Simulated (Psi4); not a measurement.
**Single-point calculation, with input and output: KCl**

System: KCl, multiplicity 3, SMILES [Cl][K].
Method: PBE/def2-TZVP, UKS (Psi4 1.11).

The geometry is that of the parent species in another charge or spin state. The geometry comes from this level: PBE0-D4/def2-TZVP.

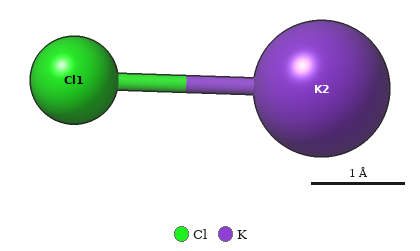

Figure 1. The structure (ball-and-stick view, seen at a tilt; atoms are numbered from 1 in the order of the input). Sticks mark near contacts. Bond lengths as drawn: Cl–K 2.68 Å.

## The input (run.py)
```python
import psi4

psi4.set_memory('1600 MB')
psi4.set_num_threads(1)
psi4.set_output_file('clk.out', False)

geom = psi4.geometry("""
0 3
Cl     2.15910658    -0.76639733     1.08800982
K     -2.15910658     0.76639733    -1.08800982
units au
symmetry c1
""")

psi4.set_options({
    'reference': 'uks',
    'puream': True,
    'scf_type': 'pk',
    'dft_radial_points': 75,
    'dft_spherical_points': 302,
    'maxiter': 100,
})

energy_value = psi4.energy("pbe/def2-TZVP")
print(f'pbe/def2-TZVP energy: {energy_value:.10f} Eh')
```

Launch command:
```bash
python run.py
```

## Log
```
Psi4 1.11 release

   => Loading Basis Set <=

    Name: DEF2-TZVP
    Role: ORBITAL
    Keyword: BASIS

         ---------------------------------------------------------
                                   SCF
                              UKS Reference
                        1 Threads,   1525 MiB Core
         ---------------------------------------------------------

  ==> Geometry <==

    Molecular point group: c1
    Full point group: C_inf_v

    Geometry (in Bohr), charge = 0, multiplicity = 3:

       Center              X                  Y                   Z               Mass
    ------------   -----------------  -----------------  -----------------  -----------------
         CL          -0.000000000000     0.000000000000     2.673356986100    34.968852682000
         K            0.000000000000    -0.000000000000    -2.399264213890    38.963706486400

  Running in c1 symmetry.

  Rotational constants: A = ************  B =      0.12695  C =      0.12695 [cm^-1]
  Rotational constants: A = ************  B =   3805.78423  C =   3805.78423 [MHz]
  Nuclear repulsion =   63.675166598412730

  Charge       = 0
  Multiplicity = 3
  Electrons    = 36
  Nalpha       = 19
  Nbeta        = 17

  ==> Algorithm <==

  SCF Algorithm Type is PK.
  DIIS enabled.
  MOM disabled.
  Fractional occupation disabled.
  Guess Type is SAD.
  Energy threshold   = 1.00e-06
  Density threshold  = 1.00e-06
  Integral threshold = 1.00e-12

  ==> Primary Basis <==

  Basis Set: DEF2-TZVP
    Blend: DEF2-TZVP
    Number of shells: 26
    Number of basis functions: 70
    Number of Cartesian functions: 78
    Spherical Harmonics?: true
    Max angular momentum: 3

  ==> DFT Potential <==

   => LibXC <=

    Version 7.1.2

   => Composite Functional: PBE <=

    PBE GGA Exchange-Correlation Functional

    Deriv               =              1
    GGA                 =           TRUE
    Meta                =          FALSE

    Exchange Hybrid     =          FALSE
    MP2 Hybrid          =          FALSE

   => Exchange Functionals <=

    1.0000     XC_GGA_X_PBE

   => Correlation Functionals <=

    1.0000     XC_GGA_C_PBE

   => LibXC Density Thresholds  <==

    XC_GGA_C_PBE:  1.00E-12
    XC_GGA_X_PBE:  1.00E-15

   => Molecular Quadrature <=

    Radial Scheme          =       TREUTLER
    Pruning Scheme         =           NONE
    Nuclear Scheme         =       TREUTLER

    Blocking Scheme        =         OCTREE
    BS radius alpha        =              1
    Pruning alpha          =              1
    Radial Points          =             75
    Spherical Points       =            302
    Total Points           =          43506
    Total Blocks           =            449
    Max Points             =            253
    Max Functions          =             69
    Weights Tolerance      =       1.00E-15

  ==> Integral Setup <==

  Using in-core PK algorithm.
   Calculation information:
      Number of atoms:                   2
      Number of AO shells:              26
      Number of primitives:             58
      Number of atomic orbitals:        78
      Number of basis functions:        70

      Integral cutoff                 1.00e-12
      Number of threads:                 1

  Performing in-core PK
  Using 6177710 doubles for integral storage.
  We computed 56002 shell quartets total.
  Whereas there are 61776 unique shell quartets.

  ==> DiskJK: Disk-Based J/K Matrices <==

    J tasked:                  Yes
    K tasked:                   No
    wK tasked:                  No
    Memory [MiB]:             1077
    Schwarz Cutoff:          1E-12

  Cached 100.0% of DFT collocation blocks in 0.066 [GiB].

  Minimum eigenvalue in the overlap matrix is 2.8636483012E-02.
  Reciprocal condition number of the overlap matrix is 8.6872756854E-03.
    Using symmetric orthogonalization.

  ==> Pre-Iterations <==

  SCF Guess: Superposition of Atomic Densities via on-the-fly atomic UHF (no occupation information).

   -------------------------
    Irrep   Nso     Nmo
   -------------------------
     A         70      70
   -------------------------
    Total      70      70
   -------------------------

  ==> Iterations <==

                        Total Energy        Delta E     RMS |[F,P]|

   @UKS iter SAD: -1059.48335316193129   -1.05948e+03   0.00000e+00
   @UKS iter   1: -1059.61141254191330   -1.28059e-01   4.17018e-03 ADIIS/DIIS
   @UKS iter   2: -1059.62141459350187   -1.00021e-02   2.83745e-03 ADIIS/DIIS
   @UKS iter   3: -1059.63373043895012   -1.23158e-02   3.22182e-04 ADIIS/DIIS
   @UKS iter   4: -1059.63397199858969   -2.41560e-04   1.06739e-04 ADIIS/DIIS
   @UKS iter   5: -1059.63399893132578   -2.69327e-05   2.30772e-05 DIIS
   @UKS iter   6: -1059.63400016412606   -1.23280e-06   5.51895e-06 DIIS
   @UKS iter   7: -1059.63400023752547   -7.33994e-08   9.39967e-07 DIIS
  Energy and wave function converged.

  ==> Post-Iterations <==

   Electrons on quadrature grid:
      Nalpha   =   19.0000075129 ; deviation = 7.513e-06
      Nbeta    =   17.0000031280 ; deviation = 3.128e-06
      Ntotal   =   36.0000106409 ; deviation = 1.064e-05

   @Spin Contamination Metric:   2.963167935E-03
   @S^2 Expected:                2.000000000E+00
   @S^2 Observed:                2.002963168E+00
   @S   Expected:                1.000000000E+00
   @S   Observed:                1.000000000E+00

    Orbital Energies [Eh]
    ---------------------

    Alpha Occupied:

       1A   -128.810990     2A   -100.751539     3A    -12.875028
       4A    -10.283185     5A    -10.283067     6A    -10.282617
       7A     -9.263023     8A     -7.096524     9A     -7.073325
      10A     -7.073238    11A     -1.281818    12A     -0.819843
      13A     -0.687585    14A     -0.687515    15A     -0.686958
      16A     -0.410052    17A     -0.359423    18A     -0.355371
      19A     -0.085309

    Alpha Virtual:

      20A     -0.028653    21A     -0.024400    22A     -0.015277
      23A      0.012256    24A      0.026081    25A      0.026240
      26A      0.033347    27A      0.039715    28A      0.063205
      29A      0.185939    30A      0.186426    31A      0.194377
      32A      0.213751    33A      0.213777    34A      0.281432
      35A      0.286007    36A      0.292108    37A      0.299573
      38A      0.318466    39A      0.346042    40A      0.351983
      41A      0.379568    42A      0.565811    43A      0.568581
      44A      0.595316    45A      0.794640    46A      0.916486
      47A      1.056732    48A      1.056734    49A      1.059191
      50A      1.061884    51A      1.134251    52A      1.550223
      53A      1.550248    54A      1.593160    55A      1.625907
      56A      1.726371    57A      1.882418    58A      1.885043
      59A      1.898350    60A      1.901264    61A      1.919676
      62A      1.958126    63A      2.034428    64A      2.049422
      65A      2.095321    66A      2.098913    67A     10.401622
      68A     10.439164    69A     10.442289    70A     24.063069

    Beta Occupied:

       1A   -128.810689     2A   -100.745416     3A    -12.874683
       4A    -10.282895     5A    -10.282799     6A    -10.282253
       7A     -9.257320     8A     -7.080010     9A     -7.069598
      10A     -7.069580    11A     -1.280035    12A     -0.778588
      13A     -0.684677    14A     -0.684296    15A     -0.683350
      16A     -0.343887    17A     -0.339952

    Beta Virtual:

      18A     -0.325753    19A     -0.053285    20A      0.009784
      21A      0.010596    22A      0.014029    23A      0.043146
      24A      0.059805    25A      0.060242    26A      0.064853
      27A      0.065217    28A      0.092532    29A      0.208437
      30A      0.210517    31A      0.211849    32A      0.234848
      33A      0.235171    34A      0.305932    35A      0.328735
      36A      0.332930    37A      0.336035    38A      0.343755
      39A      0.364742    40A      0.391673    41A      0.396563
      42A      0.582247    43A      0.582488    44A      0.616047
      45A      0.814878    46A      0.930643    47A      1.063472
      48A      1.063513    49A      1.066516    50A      1.066956
      51A      1.142305    52A      1.588412    53A      1.593275
      54A      1.630962    55A      1.631651    56A      1.743368
      57A      1.940517    58A      1.945974    59A      1.951308
      60A      1.952255    61A      1.962662    62A      1.975009
      63A      2.054778    64A      2.107389    65A      2.110472
      66A      2.115706    67A     10.442662    68A     10.446201
      69A     10.449483    70A     24.076300

    Final Occupation by Irrep:
              A
    DOCC [    17 ]
    SOCC [     2 ]
    NA   [    19 ]
    NB   [    17 ]

  @UKS Final Energy: -1059.63400023752547

   => Energetics <=

    Nuclear Repulsion Energy =             63.6751665984127300
    One-Electron Energy =               -1585.6318150641520788
    Two-Electron Energy =                 523.5611252240385056
    DFT Exchange-Correlation Energy =     -61.2384769958246125
    Empirical Dispersion Energy =           0.0000000000000000
    VV10 Nonlocal Energy =                  0.0000000000000000
    Total Energy =                      -1059.6340002375254699

  UHF NO Occupations:
  HONO-2 :   17  A 1.9988257
  HONO-1 :   18  A 1.0000000
  HONO-0 :   19  A 1.0000000
  LUNO+0 :   20  A 0.0011743
  LUNO+1 :   21  A 0.0001427
  LUNO+2 :   22  A 0.0001398
  LUNO+3 :   23  A 0.0000107

Computation Completed

Properties will be evaluated at   0.000000,   0.000000,   0.000000 [a0]

Properties computed using the SCF density matrix

 Multipole Moments:

 ------------------------------------------------------------------------------------
     Multipole            Electronic (a.u.)      Nuclear  (a.u.)        Total (a.u.)
 ------------------------------------------------------------------------------------

 L = 1.  Multiply by 2.5417464519 to convert [e a0] to [Debye]
 Dipole X            :          0.0000718            0.0000000            0.0000718
 Dipole Y            :         -0.0000015           -0.0000000           -0.0000015
 Dipole Z            :          0.9456134           -0.1389513            0.8066621
 Magnitude           :                                                    0.8066621

 ------------------------------------------------------------------------------------

	total time  =          3 seconds =       0.05 minutes
```

## Standard output
```
pbe/def2-TZVP energy: -1059.6340002375 Eh
```

## Key numbers

```json
{"quantity": "outcome", "value": "converged"}
{"quantity": "total energy", "value": "−1059.634000 hartree"}
{"quantity": "basis functions", "value": "70"}
{"quantity": "⟨S²⟩", "value": "2.003"}
{"quantity": "dipole moment", "value": "2.05 D"}
{"quantity": "hardware", "value": "1 thread of Intel Xeon @ 2.70GHz, 189 GiB of memory available, shared host"}
{"quantity": "wall time", "value": "5.1 s"}
{"quantity": "peak memory", "value": "0.35 GiB"}
```
